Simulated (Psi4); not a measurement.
# wB97X-V/def2-SVP run of CrO3 (chromic anhydride)

Aim: the vertical ionisation energy of CrO3 (chromic anhydride) at wB97X-V/def2-SVP, from 2 runs. The job is set up through a Python script.

Program for the calculation: Psi4 1.11.

18 further runs of the same task are left out: 16 that didn't finish, 2 set aside as unsound or not needed.

**1. The system as given**

CrO3 has 4 atoms, charge 0, and is taken as a singlet. As SMILES, `[O]=[Cr](=[O])=[O]`. The shape is that of a PBE0-D4/def2-TZVP optimisation.

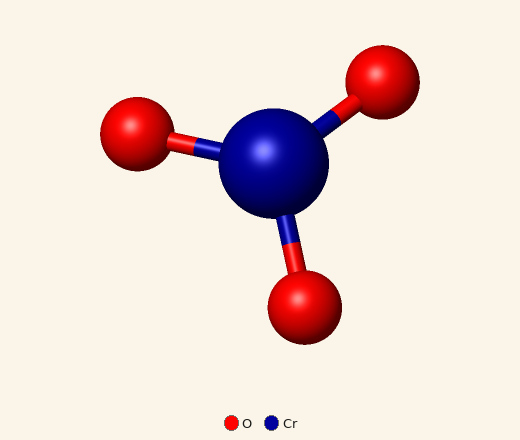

The structure, seen from a chosen angle (oxygen red, chromium blue).

**2. The energy at wB97X-V/def2-SVP**

Input file run.py:

```python
import psi4

psi4.set_memory('1600 MB')
psi4.set_num_threads(1)
psi4.core.set_output_file('cro3.out', False)

m = psi4.geometry("""
0 1
O
Cr 1 1.562686
O 2 1.562694 1 115.27129
O 2 1.562702 1 115.27115 3 138.15107
units angstrom
symmetry c1
no_reorient
no_com
""")

psi4.set_options({
    'basis': 'def2-SVP',
    'reference': 'rks',
    'puream': True,
    'e_convergence': 1e-09,
    'd_convergence': 1e-08,
    'scf_type': 'pk',
    'dft_radial_points': 99,
    'dft_spherical_points': 590,
})

E, wfn = psi4.energy("wb97x-v", return_wfn=True)
print('E =', round(E, 9))
```

Command:

```bash
$ python run.py
```

cro3.out:

```text
[...]
  Running in c1 symmetry.
[...]
  Nuclear repulsion =  233.538852416399806
[...]
  Multiplicity = 1
[...]
  Nalpha       = 24
  Nbeta        = 24
[...]
    Number of basis functions: 73
[...]
   @RKS iter   1: -1269.40731907934446   -1.32512e+00   8.31185e-03 ADIIS/DIIS
[...]
   @RKS iter  17: -1269.54078321489351   -4.54747e-13   2.26727e-09 DIIS
[...]
    Orbital Energies [Eh]
    ---------------------
    Doubly Occupied:
       1A   -215.900660     2A    -25.041731     3A    -21.334749
       4A    -21.334209     5A    -21.334209     6A    -19.281654
       7A    -19.281650     8A    -19.281649     9A     -3.195912
      10A     -2.147241    11A     -2.147239    12A     -2.132300
      13A     -1.083118    14A     -1.057513    15A     -1.057511
      16A     -0.589838    17A     -0.589837    18A     -0.551901
      19A     -0.551898    20A     -0.543791    21A     -0.465585
      22A     -0.455760    23A     -0.455759    24A     -0.429459
[...]
  @RKS Final Energy: -1269.54078321489351
   => Energetics <=
    Nuclear Repulsion Energy =            233.5388524163998056
    One-Electron Energy =               -2207.8804965517524579
    Two-Electron Energy =                 760.2616548371261160
    DFT Exchange-Correlation Energy =     -55.6572261003620454
    Empirical Dispersion Energy =           0.0000000000000000
    VV10 Nonlocal Energy =                  0.1964321836951691
    Total Energy =                      -1269.5407832148935086
[...]
 Multipole Moments:
 ------------------------------------------------------------------------------------
     Multipole            Electronic (a.u.)      Nuclear  (a.u.)        Total (a.u.)
 ------------------------------------------------------------------------------------
 L = 1.  Multiply by 2.5417464519 to convert [e a0] to [Debye]
 Dipole X            :         -1.5754872            0.5642442           -1.0112430
 Dipole Y            :          0.6023733           -0.2157347            0.3866386
 Dipole Z            :          0.3817317           -0.1367167            0.2450150
 Magnitude           :                                                    1.1100154
[...]
```

Standard output:

```text
E = -1269.540783215
```

Wall time 32 s (1 thread of Intel Xeon 6975P-C (Granite Rapids), shared host); peak memory 0.7 GiB.

**3. The doublet cation, same level**

Input file cro3.xyz:

```xyz
4
CrO3
O     -1.163680    -0.584640     0.796540
Cr     0.035750     0.194420     0.166920
O      1.408990    -0.550380     0.205610
O     -0.281060     0.940610    -1.169070
```

Input file run.py:

```python
import psi4

psi4.set_memory(1600000000)
psi4.set_num_threads(1)
psi4.core.set_output_file('psi4.out', False)

with open('cro3.xyz') as f:
    atoms = ''.join(f.readlines()[2:])
mol = psi4.geometry('1 2\n' + atoms + 'symmetry c1\nno_reorient\nno_com')

psi4.set_options({
    'reference': 'uks',
    'puream': True,
    'e_convergence': 1e-09,
    'd_convergence': 1e-08,
    'scf_type': 'pk',
    'dft_radial_points': 99,
    'dft_spherical_points': 590,
    'maxiter': 100,
})

e_tot, wfn = psi4.energy('wb97x-v/def2-SVP', return_wfn=True)
print('E =', round(e_tot, 9))
```

Command:

```bash
$ python run.py
```

psi4.out:

```text
[...]
  Running in c1 symmetry.
[...]
  Nuclear repulsion =  233.538852944693843
[...]
  Multiplicity = 2
[...]
  Nalpha       = 24
  Nbeta        = 23
[...]
    Number of basis functions: 73
[...]
   @UKS iter   1: -1269.03857292010662   -9.56371e-01   4.78249e-03 ADIIS/DIIS
[...]
   @UKS iter  35: -1269.09735452193058    4.54747e-13   9.20655e-09 DIIS
[...]
   @S^2 Observed:                8.857291970E-01
[...]
    Orbital Energies [Eh]
    ---------------------
    Alpha Occupied:
       1A   -216.201025     2A    -25.338402     3A    -21.633395
       4A    -21.630745     5A    -21.630745     6A    -19.622817
       7A    -19.622812     8A    -19.622807     9A     -3.487161
      10A     -2.438427    11A     -2.438425    12A     -2.421510
      13A     -1.414008    14A     -1.388812    15A     -1.388806
      16A     -0.905930    17A     -0.905926    18A     -0.856796
      19A     -0.856791    20A     -0.847876    21A     -0.784792
      22A     -0.783371    23A     -0.782449    24A     -0.782446
    Alpha Virtual:
      25A     -0.382247    26A     -0.350263    27A     -0.350263
[...]
  @UKS Final Energy: -1269.09735452193058
   => Energetics <=
    Nuclear Repulsion Energy =            233.5388529446938435
    One-Electron Energy =               -2193.0901721543132226
    Two-Electron Energy =                 745.6860844563026376
    DFT Exchange-Correlation Energy =     -55.4257906944080148
    Empirical Dispersion Energy =           0.0000000000000000
    VV10 Nonlocal Energy =                  0.1936709257941886
    Total Energy =                      -1269.0973545219305834
[...]
 Multipole Moments:
 ------------------------------------------------------------------------------------
     Multipole            Electronic (a.u.)      Nuclear  (a.u.)        Total (a.u.)
 ------------------------------------------------------------------------------------
 L = 1.  Multiply by 2.5417464519 to convert [e a0] to [Debye]
 Dipole X            :         -0.9336107            1.0809233            0.1473126
 Dipole Y            :         -5.0773814            5.8785600            0.8011786
 Dipole Z            :         -4.3590227            5.0469294            0.6879067
 Magnitude           :                                                    1.0662100
[...]
```

The script printed:

```text
E = -1269.097354522
```

It took 66 s on 1 thread of Intel Xeon 6975P-C (Granite Rapids), shared host; peak memory 0.7 GiB.

**4. Summary of results**

At wB97X-V/def2-SVP:

```
                                          quantity           value
                        singlet CrO3: total energy  -1269.54078 Eh
                       singlet CrO3: dipole moment          2.82 D
                         singlet CrO3: HOMO energy       -11.69 eV
                         singlet CrO3: LUMO energy        -2.89 eV
                       singlet CrO3: HOMO–LUMO gap         8.79 eV
                      doublet cation: total energy  -1269.09735 Eh
doublet cation: HOMO energy (highest over α and β)       -19.48 eV
 doublet cation: LUMO energy (lowest over α and β)       -12.37 eV
                              doublet cation: ⟨S²⟩           0.886
vertical ionisation energy (to the doublet cation)       12.066 eV
```

**Reading.** Removing an electron at fixed nuclei costs 12.07 eV (278 kcal/mol). −ε(HOMO) before ionisation, 11.69 eV, is 0.38 eV below this ionisation energy. ⟨S²⟩ (doublet cation) is 0.89 where a pure doublet has 0.75: the reference is spin-contaminated.
